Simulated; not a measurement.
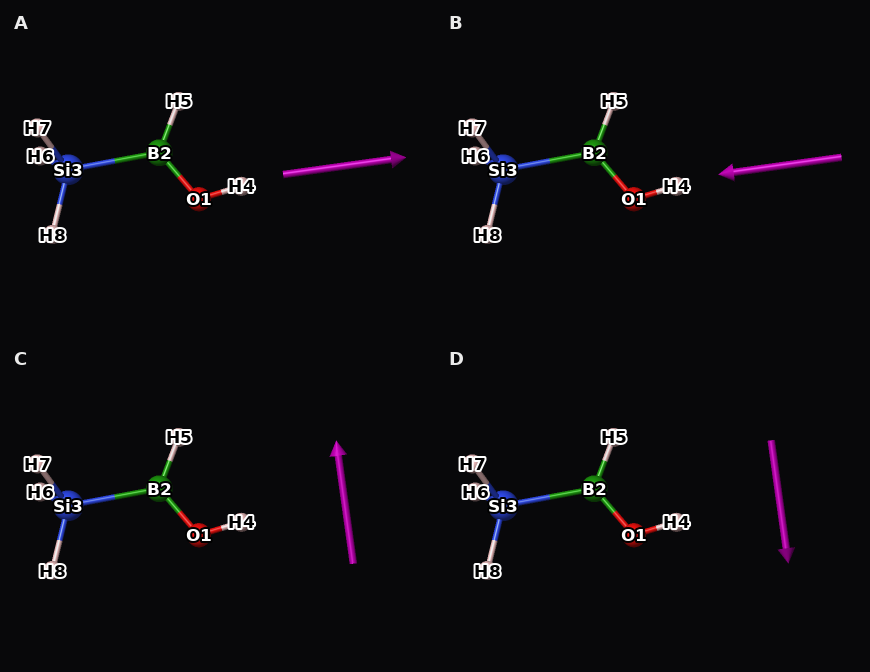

The same molecule four times, each with an arrow. Computed geometry: PBE-D4/def2-SVP optimisation. No frequency run is at hand to confirm it as a minimum. Level of theory: RKS PBE-D4/def2-SVP.

Which arrow points along the dipole moment, from the negative to the positive end?

Answer. A. The dipole moment is 2.36 D; it points from the side of H6, H7, H8 to the side of H4 (the outermost atoms at the two ends).

The run behind this (8 atoms in its input) took 22 s (wall time) on 2 threads of Arm Neoverse V1. The host was shared, and the program was a development build.
